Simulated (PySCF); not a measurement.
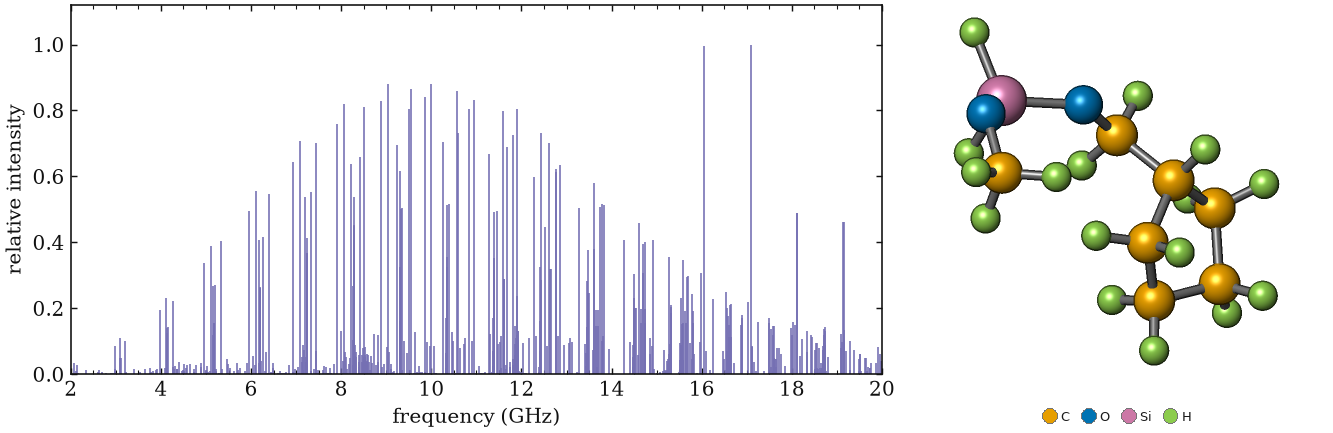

C₇H₁₆O₂Si, SMILES CO[SiH2]OCC1CCCC1. Simulated rotational absorption lines between 2 and 20 GHz at 1.5 K: rigid rotor with the equilibrium constants and dipole of one optimised conformer (PBE0-D3(BJ)/def2-SVP, PySCF 2.14.0), commonest isotopes; no centrifugal distortion, hyperfine structure, internal rotation or nuclear-spin weights; lines within 1 MHz of each other are summed.

Q: What are the rotational constants, and what kind of rotor is it?

A: Rotational constants A, B, C = 2.219, 0.5534, 0.4787 GHz; Ray's κ = −0.91, a near-prolate asymmetric top.

Q: Which dipole components drive the lines?

A:
|μa|, |μb|, |μc| = 1.70, 0.73, 0.61 D; a-type lines carry 71 % of the intensity in this range.

Known limits of this run: coarse grid, loose stop and no frequency check, small forces are noise and the end may be a saddle.

Timing: the PBE0-D3(BJ)/def2-SVP geometry optimisation behind this (26 atoms in its input) took 23 min of wall time on one thread (processor not recorded).
